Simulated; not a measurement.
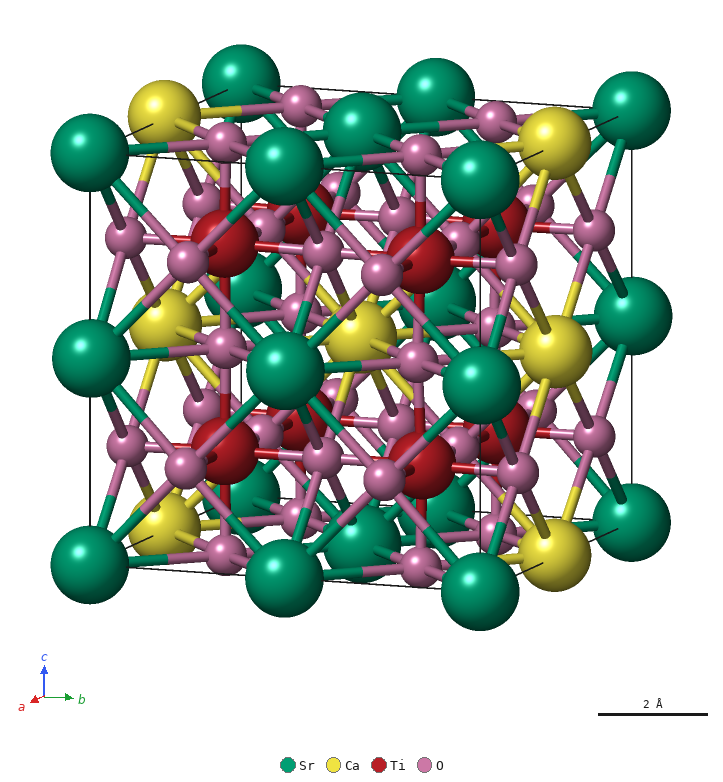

The structure as given in the input (ball-and-stick view of the cell of the calculation, seen slightly off an axis). An atom can appear more than once, as a periodic image.

## Run report: Sr5Ca3Ti8O24, geometry relaxation (part 1 of 2)

The run: geometry relaxation of Sr5Ca3Ti8O24 (40 atoms in the cell). Method and program: DFT, PBEsol, PAW, plane waves.

The structure was built on a prototype by a generator; it need not be a known phase.

**Input file**
```yaml
crystal:
  lattice:
    - [7.744742, 0.000000, 0.000000]
    - [0.000000, 7.744742, 0.000000]
    - [0.000000, 0.000000, 7.744742]
  atoms:
    - { symbol: Sr, position: [0.999204, 0.999439, 0.999422] }
    - { symbol: Sr, position: [0.995464, 0.001869, 0.500235] }
    - { symbol: Sr, position: [0.999990, 0.498266, 0.999469] }
    - { symbol: Sr, position: [0.998004, 0.500030, 0.502924] }
    - { symbol: Sr, position: [0.502778, 0.504175, 0.000146] }
    - { symbol: Ca, position: [0.498804, 0.996176, 0.003691] }
    - { symbol: Ca, position: [0.501854, 0.000045, 0.498778] }
    - { symbol: Ca, position: [0.500896, 0.499508, 0.501479] }
    - { symbol: Ti, position: [0.252381, 0.248917, 0.246482] }
    - { symbol: Ti, position: [0.250648, 0.250018, 0.745899] }
    - { symbol: Ti, position: [0.247996, 0.751123, 0.249773] }
    - { symbol: Ti, position: [0.255368, 0.752374, 0.748374] }
    - { symbol: Ti, position: [0.747798, 0.248096, 0.250380] }
    - { symbol: Ti, position: [0.756420, 0.250776, 0.755516] }
    - { symbol: Ti, position: [0.744767, 0.751275, 0.248262] }
    - { symbol: Ti, position: [0.751988, 0.750667, 0.747840] }
    - { symbol: O, position: [0.252459, 0.250343, 0.003603] }
    - { symbol: O, position: [0.250355, 0.249521, 0.501010] }
    - { symbol: O, position: [0.254812, 0.751286, 0.998155] }
    - { symbol: O, position: [0.250229, 0.745712, 0.499099] }
    - { symbol: O, position: [0.749325, 0.250359, 0.997835] }
    - { symbol: O, position: [0.748865, 0.250216, 0.500719] }
    - { symbol: O, position: [0.748950, 0.749863, 0.000479] }
    - { symbol: O, position: [0.753003, 0.742653, 0.499315] }
    - { symbol: O, position: [0.999559, 0.245269, 0.249610] }
    - { symbol: O, position: [0.000743, 0.251361, 0.751077] }
    - { symbol: O, position: [0.999031, 0.753967, 0.254864] }
    - { symbol: O, position: [0.998495, 0.747469, 0.752158] }
    - { symbol: O, position: [0.505589, 0.249843, 0.247275] }
    - { symbol: O, position: [0.502694, 0.254064, 0.746334] }
    - { symbol: O, position: [0.500435, 0.750096, 0.249185] }
    - { symbol: O, position: [0.499554, 0.752731, 0.747301] }
    - { symbol: O, position: [0.252084, 0.001998, 0.250865] }
    - { symbol: O, position: [0.253220, 0.001651, 0.751212] }
    - { symbol: O, position: [0.251113, 0.499791, 0.246687] }
    - { symbol: O, position: [0.247869, 0.500845, 0.749194] }
    - { symbol: O, position: [0.745581, 0.997870, 0.245280] }
    - { symbol: O, position: [0.750291, 0.995677, 0.751534] }
    - { symbol: O, position: [0.753110, 0.501816, 0.250623] }
    - { symbol: O, position: [0.754486, 0.503144, 0.751139] }
  symmetry: { detect: false }
kpoints:
  mp_grid: { grid: [1, 1, 1], shift: [0.25, 0.25, 0.25] }
hamiltonian:
  xc: pbesol
scf:
  occupations: { method: fermi_dirac, width: 0.01 }
relax:
  f_tol: 0.03
  max_steps: 80
  escape_saddle: false
  adjacent_minimum: "off"
  cell: { fix: [shape] }
output:
  forces: true
  eigenvalues: true
  populations: true
```

Command:
```bash
dft run in.yaml --threads 4 --pin off --max-ram 38950MiB --runs-dir r --events-out ev --progress --plain --backend cuda --devices 0, --max-vram 37GiB
```

**Output**
```
Pseudopotentials: kind: paw
Functional definition: PBEsol
  exchange = pbesol_x
  correlation = pbesol_c
Crystal: 40 atoms, lattice volume = 464.538 Å³
Basis set: ecut = 420 eV, 9045 PW (Γ), exchange–correlation on 108×108×108 points (8 copies of the dense FFT grid, shifted against one another)
Bands: 200, of which v1, the nominal top of the filled ones, is band 160 counted from 1 (159 counted from 0)
Symmetry: 1 space group operations
k-points: 1
Non-local potential: Sr, projectors of the file, l = 0: 3, l = 1: 2, l = 2: 2
Non-local potential: Ca, projectors of the file, l = 0: 3, l = 1: 2, l = 2: 2
Non-local potential: Ti, projectors of the file, l = 0: 3, l = 1: 2, l = 2: 3, l = 3: 1
Non-local potential: O, projectors of the file, l = 0: 2, l = 1: 2, l = 2: 1
PAW form: soft (Blöchl's): semilocal exchange-correlation on the pseudo side does not see the compensation charge
PAW frozen core: Sr, regenerated for the run's functional, and the local potential with it (the file was generated under x = pbe(κ = 0.804, μ = 0.2195149727645171), c = pbe(β = 0.06672455060314922))
PAW frozen core: Ca, regenerated for the run's functional, and the local potential with it (the file was generated under x = pbe(κ = 0.804, μ = 0.2195149727645171), c = pbe(β = 0.06672455060314922))
PAW frozen core: Ti, regenerated for the run's functional, and the local potential with it (the file was generated under x = pbe(κ = 0.804, μ = 0.2195149727645171), c = pbe(β = 0.06672455060314922))
PAW frozen core: O, regenerated for the run's functional, and the local potential with it (the file was generated under x = pbe(κ = 0.804, μ = 0.2195149727645171), c = pbe(β = 0.06672455060314922))
PAW one-centre angular grid: Sr, 110 points (default); XC on 64 Gauss nodes
PAW one-centre angular grid: Ca, 110 points (default); XC on 64 Gauss nodes
PAW one-centre angular grid: Ti, 590 points (default); XC on 64 Gauss nodes
PAW one-centre angular grid: O, 110 points (default); XC on 64 Gauss nodes
Initial density: superposition of atomic densities (neutral atoms: chi_scale 0, normalization atom), corrected by the library's trained network
Initial wavefunctions: pseudopotential atomic-orbital guess
Functional: x = pbesol(κ = 0.804, μ = 0.12345679012345678), c = pbesol(β = 0.046)
SCF iter   1: F=—  HF=-56161.531649 eV  |F-HF|=—  |Δ(HF+E_count)|=         —  Δρ=1.76e-2  dr2=1.22e0  ethr=1.77e-3  ⟨swp⟩=7.0  Hψ=865  notcnv=0  defer=11
preconditioner: auto → Resta (q_TF=auto, 2.564 Å⁻¹)  ε∞=5.5  [insulator: Δε(μ)=2.449 eV  Ē_g=12.520 eV  σ=0.010 eV  W_gap=1.00  n_scr=122 (ndim 8)  ℏωp=26.7 eV  f_vac=0.000  D(μ)=0.00/eV (n_scr^D=0)  ε∞_Penn≈5.5]
SCF iter   2: F=—  HF=-56161.282879 eV  |F-HF|=—  |Δ(HF+E_count)|=   2.49e-1  Δρ=4.30e-3  dr2=9.36e-2  ethr=3.82e-4  ⟨swp⟩=2.0  Hψ=308  notcnv=0  defer=34
SCF iter   3: F=—  HF=-56161.268462 eV  |F-HF|=—  |Δ(HF+E_count)|=   1.44e-2  Δρ=1.30e-3  dr2=7.47e-3  ethr=2.92e-5  ⟨swp⟩=2.0  Hψ=244  notcnv=0  defer=34
SCF iter   4: F=—  HF=-56161.268364 eV  |F-HF|=—  |Δ(HF+E_count)|=   9.75e-5  Δρ=1.64e-4  dr2=7.06e-5  ethr=2.34e-6  ⟨swp⟩=2.0  Hψ=244  notcnv=0  defer=34
SCF iter   5: F=—  HF=-56161.266639 eV  |F-HF|=—  |Δ(HF+E_count)|=   1.73e-3  Δρ=3.79e-5  dr2=5.71e-6  ethr=2.21e-8  ⟨swp⟩=2.0  Hψ=313  notcnv=0  defer=34
SCF iter   6: F=—  HF=-56161.266642 eV  |F-HF|=—  |Δ(HF+E_count)|=   3.35e-6  Δρ=1.32e-5  dr2=7.67e-7  ethr=1.78e-9  ⟨swp⟩=2.0  Hψ=277  notcnv=0  defer=34
SCF iter   7: F=-56161.266642 eV  HF=-56161.266642 eV  |F-HF|=1.70e-8  |Δ(HF+E_count)|=   2.06e-7  Δρ=4.16e-6  dr2=7.49e-8  ethr=3.13e-11  ⟨swp⟩=14.0  Hψ=1342  notcnv=0
SCF 1 converged in 7 iterations: F = -56161.266642 eV  dr2 = 7.49e-8
  greatest PAW one-centre occupation: 0.999 electrons in one spin orbital (limit 2), on the Ti atom at site 14 (counted from 0), in its partial waves of l = 0
relax step   1: F+E_penalty+E_count = -56161.26664243 eV  Δ(F+E_penalty+E_count) = +0.000e0 eV  max|allowed force component| = 1.240e0 eV/Å  Δτ_max = 0.0000 Å  P = +0.279 GPa  Ω = 464.538 Å³  fix = [alpha, beta, gamma, b/a, c/a]  reactions: b/a -0.059, c/a +0.013 GPa; alpha +0.690, beta +0.668, gamma +0.710 GPa/rad  (7 SCF iters, dr2 threshold 1.00e-7 eV, accepted)
Crystal: 40 atoms, lattice volume = 464.854 Å³
Initial density: handed on by an earlier stage of this run
Initial wavefunctions: those handed on with the density
iter 1 solved again at ethr=1.44e-4 eV; its pass at ethr=3.10e-3 eV (dr2=4.60e-1 eV) is discarded
SCF iter   1: F=—  HF=-56161.513900 eV  |F-HF|=—  |Δ(HF+E_count)|=         —  Δρ=7.50e-3  dr2=4.72e-1  ethr=1.44e-4  ⟨swp⟩=8.0  Hψ=838  notcnv=0
preconditioner: auto → Resta (q_TF=auto, 2.564 Å⁻¹)  ε∞=5.5  [insulator: Δε(μ)=2.568 eV  Ē_g=12.624 eV  σ=0.010 eV  W_gap=1.00  n_scr=122 (ndim 8)  ℏωp=26.7 eV  f_vac=0.000  D(μ)=0.00/eV (n_scr^D=0)  ε∞_Penn≈5.5]
SCF iter   2: F=—  HF=-56161.421333 eV  |F-HF|=—  |Δ(HF+E_count)|=   9.26e-2  Δρ=3.42e-3  dr2=1.26e-1  ethr=1.44e-4  ⟨swp⟩=3.0  Hψ=368  notcnv=0
SCF iter   3: F=—  HF=-56161.385497 eV  |F-HF|=—  |Δ(HF+E_count)|=   3.58e-2  Δρ=8.73e-4  dr2=6.89e-3  ethr=3.92e-5  ⟨swp⟩=5.0  Hψ=380  notcnv=0
SCF iter   4: F=—  HF=-56161.382223 eV  |F-HF|=—  |Δ(HF+E_count)|=   3.27e-3  Δρ=3.18e-4  dr2=4.97e-4  ethr=2.15e-6  ⟨swp⟩=5.0  Hψ=350  notcnv=0
SCF iter   5: F=—  HF=-56161.382116 eV  |F-HF|=—  |Δ(HF+E_count)|=   1.07e-4  Δρ=8.19e-5  dr2=3.02e-5  ethr=1.55e-7  ⟨swp⟩=2.0  Hψ=349  notcnv=0
SCF iter   6: F=-56161.382121 eV  HF=-56161.382122 eV  |F-HF|=5.38e-7  |Δ(HF+E_count)|=   5.44e-6  Δρ=2.74e-5  dr2=2.98e-6  ethr=1.25e-9  ⟨swp⟩=12.0  Hψ=1083  notcnv=0
SCF 2 converged in 6 iterations: F = -56161.382121 eV  dr2 = 2.98e-6
  greatest PAW one-centre occupation: 0.999 electrons in one spin orbital (limit 2), on the Ti atom at site 15 (counted from 0), in its partial waves of l = 0
relax step   2: F+E_penalty+E_count = -56161.38212112 eV  Δ(F+E_penalty+E_count) = -1.155e-1 eV  max|allowed force component| = 9.276e-1 eV/Å  Δτ_max = 0.0920 Å  P = +0.020 GPa  Ω = 464.854 Å³  energy of the carried Pulay correction = -1.265e-3 eV  fix = [alpha, beta, gamma, b/a, c/a]  reactions: b/a -0.030, c/a +0.095 GPa; alpha +0.693, beta +0.670, gamma +0.699 GPa/rad  (6 SCF iters, dr2 thresho
Crystal: 40 atoms, lattice volume = 464.653 Å³
iter 1 solved again at ethr=2.76e-5 eV; its pass at ethr=3.10e-3 eV (dr2=8.84e-2 eV) is discarded
SCF iter   1: F=—  HF=-56161.517500 eV  |F-HF|=—  |Δ(HF+E_count)|=         —  Δρ=4.16e-3  dr2=9.31e-2  ethr=2.76e-5  ⟨swp⟩=11.0  Hψ=850  notcnv=0
preconditioner: auto → Resta (q_TF=auto, 2.564 Å⁻¹)  ε∞=5.5  [insulator: Δε(μ)=2.637 eV  Ē_g=12.623 eV  σ=0.010 eV  W_gap=1.00  n_scr=122 (ndim 8)  ℏωp=26.7 eV  f_vac=0.000  D(μ)=0.00/eV (n_scr^D=0)  ε∞_Penn≈5.5]
relax step   3: F+E_penalty+E_count = -56161.49175717 eV  Δ(F+E_penalty+E_count) = -1.096e-1 eV  max|allowed force component| = 6.387e-1 eV/Å  Δτ_max = 0.0526 Å  P = -0.073 GPa  Ω = 464.653 Å³  energy of the carried Pulay correction = -4.619e-4 eV  fix = [alpha, beta, gamma, b/a, c/a]  reactions: b/a +0.008, c/a +0.079 GPa; alpha +0.692, beta +0.690, gamma +0.689 GPa/rad  (6 SCF iters, dr2 thresho
Crystal: 40 atoms, lattice volume = 463.535 Å³
preconditioner: auto → Resta (q_TF=auto, 2.565 Å⁻¹)  ε∞=5.5  [insulator: Δε(μ)=2.659 eV  Ē_g=12.617 eV  σ=0.010 eV  W_gap=1.00  n_scr=122 (ndim 8)  ℏωp=26.7 eV  f_vac=0.000  D(μ)=0.00/eV (n_scr^D=0)  ε∞_Penn≈5.5]
relax step   4: F+E_penalty+E_count = -56161.63756579 eV  Δ(F+E_penalty+E_count) = -1.458e-1 eV  max|allowed force component| = 3.594e-1 eV/Å  Δτ_max = 0.1635 Å  P = +0.144 GPa  Ω = 463.535 Å³  energy of the carried Pulay correction = +4.009e-3 eV  fix = [alpha, beta, gamma, b/a, c/a]  reactions: b/a -0.074, c/a +0.195 GPa; alpha +0.703, beta +0.724, gamma +0.623 GPa/rad  (7 SCF iters, dr2 thresho
Crystal: 40 atoms, lattice volume = 462.080 Å³
preconditioner: auto → Resta (q_TF=auto, 2.566 Å⁻¹)  ε∞=5.5  [insulator: Δε(μ)=2.696 eV  Ē_g=12.571 eV  σ=0.010 eV  W_gap=1.00  n_scr=122 (ndim 8)  ℏωp=26.8 eV  f_vac=0.000  D(μ)=0.00/eV (n_scr^D=0)  ε∞_Penn≈5.5]
relax step   5: F+E_penalty+E_count = -56161.86831570 eV  Δ(F+E_penalty+E_count) = -2.307e-1 eV  max|allowed force component| = 3.085e-1 eV/Å  Δτ_max = 0.1375 Å  P = +0.065 GPa  Ω = 462.080 Å³  energy of the carried Pulay correction = +9.843e-3 eV  fix = [alpha, beta, gamma, b/a, c/a]  reactions: b/a -0.334, c/a +0.559 GPa; alpha +0.643, beta +0.697, gamma +0.544 GPa/rad  (6 SCF iters, dr2 thresho
Crystal: 40 atoms, lattice volume = 460.615 Å³
preconditioner: auto → Resta (q_TF=auto, 2.568 Å⁻¹)  ε∞=5.6  [insulator: Δε(μ)=2.711 eV  Ē_g=12.533 eV  σ=0.010 eV  W_gap=1.00  n_scr=122 (ndim 8)  ℏωp=26.8 eV  f_vac=0.000  D(μ)=0.00/eV (n_scr^D=0)  ε∞_Penn≈5.6]
relax step   6: F+E_penalty+E_count = -56161.99678304 eV  Δ(F+E_penalty+E_count) = -1.285e-1 eV  max|allowed force component| = 2.587e-1 eV/Å  Δτ_max = 0.2000 Å  P = +0.339 GPa  Ω = 460.615 Å³  energy of the carried Pulay correction = +1.574e-2 eV  fix = [alpha, beta, gamma, b/a, c/a]  reactions: b/a +0.109, c/a +0.039 GPa; alpha +0.704, beta +0.503, gamma +0.373 GPa/rad  (6 SCF iters, dr2 thresho
Crystal: 40 atoms, lattice volume = 461.078 Å³
preconditioner: auto → Resta (q_TF=auto, 2.567 Å⁻¹)  ε∞=5.6  [insulator: Δε(μ)=2.772 eV  Ē_g=12.497 eV  σ=0.010 eV  W_gap=1.00  n_scr=122 (ndim 8)  ℏωp=26.8 eV  f_vac=0.000  D(μ)=0.00/eV (n_scr^D=0)  ε∞_Penn≈5.6]
relax step   7: F+E_penalty+E_count = -56162.07759459 eV  Δ(F+E_penalty+E_count) = -8.081e-2 eV  max|allowed force component| = 1.610e-1 eV/Å  Δτ_max = 0.2000 Å  P = +0.163 GPa  Ω = 461.078 Å³  energy of the carried Pulay correction = +1.387e-2 eV  fix = [alpha, beta, gamma, b/a, c/a]  reactions: b/a -0.054, c/a +0.366 GPa; alpha +0.557, beta +0.510, gamma +0.415 GPa/rad  (6 SCF iters, dr2 thresho
Crystal: 40 atoms, lattice volume = 461.968 Å³
preconditioner: auto → Resta (q_TF=auto, 2.566 Å⁻¹)  ε∞=5.6  [insulator: Δε(μ)=2.918 eV  Ē_g=12.475 eV  σ=0.010 eV  W_gap=1.00  n_scr=122 (ndim 8)  ℏωp=26.8 eV  f_vac=0.000  D(μ)=0.00/eV (n_scr^D=0)  ε∞_Penn≈5.6]
relax step   8: F+E_penalty+E_count = -56161.99492756 eV  Δ(F+E_penalty+E_count) = +8.267e-2 eV  max|allowed force component| = 5.609e-1 eV/Å  Δτ_max = 0.1955 Å  P = +0.094 GPa  Ω = 461.968 Å³  energy of the carried Pulay correction = +1.029e-2 eV  fix = [alpha, beta, gamma, b/a, c/a]  (7 SCF iters, dr2 threshold 1.62e-6 eV, rejected (line search))
Crystal: 40 atoms, lattice volume = 461.847 Å³
preconditioner: auto → Resta (q_TF=auto, 2.566 Å⁻¹)  ε∞=5.6  [insulator: Δε(μ)=2.891 eV  Ē_g=12.506 eV  σ=0.010 eV  W_gap=1.00  n_scr=122 (ndim 8)  ℏωp=26.8 eV  f_vac=0.000  D(μ)=0.00/eV (n_scr^D=0)  ε∞_Penn≈5.6]
relax step   9: F+E_penalty+E_count = -56162.12872451 eV  Δ(F+E_penalty+E_count) = -5.113e-2 eV  max|allowed force component| = 8.506e-2 eV/Å  Δτ_max = 0.0977 Å  P = +0.075 GPa  Ω = 461.847 Å³  energy of the carried Pulay correction = +1.078e-2 eV  fix = [alpha, beta, gamma, b/a, c/a]  reactions: b/a -0.161, c/a +0.050 GPa; alpha +0.430, beta +0.478, gamma +0.372 GPa/rad  (10 SCF iters, accepted)
Crystal: 40 atoms, lattice volume = 463.064 Å³
preconditioner: auto → Resta (q_TF=auto, 2.565 Å⁻¹)  ε∞=5.6  [insulator: Δε(μ)=2.977 eV  Ē_g=12.523 eV  σ=0.010 eV  W_gap=1.00  n_scr=122 (ndim 8)  ℏωp=26.7 eV  f_vac=0.000  D(μ)=0.00/eV (n_scr^D=0)  ε∞_Penn≈5.6]
relax step  10: F+E_penalty+E_count = -56162.12475403 eV  Δ(F+E_penalty+E_count) = +3.970e-3 eV  max|allowed force component| = 9.400e-2 eV/Å  Δτ_max = 0.0481 Å  P = +0.116 GPa  Ω = 463.064 Å³  energy of the carried Pulay correction = +5.895e-3 eV  fix = [alpha, beta, gamma, b/a, c/a]  reactions: b/a -0.459, c/a +0.078 GPa; alpha +0.327, beta +0.355, gamma +0.284 GPa/rad  (6 SCF iters, dr2 thresho
Crystal: 40 atoms, lattice volume = 462.649 Å³
preconditioner: auto → Resta (q_TF=auto, 2.566 Å⁻¹)  ε∞=5.5  [insulator: Δε(μ)=2.973 eV  Ē_g=12.542 eV  σ=0.010 eV  W_gap=1.00  n_scr=122 (ndim 8)  ℏωp=26.7 eV  f_vac=0.000  D(μ)=0.00/eV (n_scr^D=0)  ε∞_Penn≈5.5]
relax step  11: F+E_penalty+E_count = -56162.13249095 eV  Δ(F+E_penalty+E_count) = -7.737e-3 eV  max|allowed force component| = 3.702e-2 eV/Å  Δτ_max = 0.0232 Å  P = -0.036 GPa  Ω = 462.649 Å³  energy of the carried Pulay correction = +7.559e-3 eV  fix = [alpha, beta, gamma, b/a, c/a]  reactions: b/a -0.230, c/a -0.098 GPa; alpha +0.399, beta +0.440, gamma +0.313 GPa/rad  (6 SCF iters, dr2 thresho
Crystal: 40 atoms, lattice volume = 462.676 Å³
preconditioner: auto → Resta (q_TF=auto, 2.566 Å⁻¹)  ε∞=5.6  [insulator: Δε(μ)=2.974 eV  Ē_g=12.530 eV  σ=0.010 eV  W_gap=1.00  n_scr=122 (ndim 8)  ℏωp=26.7 eV  f_vac=0.000  D(μ)=0.00/eV (n_scr^D=0)  ε∞_Penn≈5.6]
  greatest PAW one-centre occupation: 0.999 electrons in one spin orbital (limit 2), on the Ti atom at site 12 (counted from 0), in its partial waves of l = 0
relax step  12: F+E_penalty+E_count = -56162.13305610 eV  Δ(F+E_penalty+E_count) = -5.651e-4 eV  max|allowed force component| = 3.307e-2 eV/Å  Δτ_max = 0.0204 Å  P = +0.014 GPa  Ω = 462.676 Å³  energy of the carried Pulay correction = +7.451e-3 eV  fix = [alpha, beta, gamma, b/a, c/a]  reactions: b/a -0.316, c/a +0.004 GPa; alpha +0.359, beta +0.415, gamma +0.326 GPa/rad  (6 SCF iters, dr2 thresho
Crystal: 40 atoms, lattice volume = 462.510 Å³
iter 1 solved again at ethr=1.36e-6 eV; its pass at ethr=3.10e-3 eV (dr2=4.35e-3 eV) is discarded
```
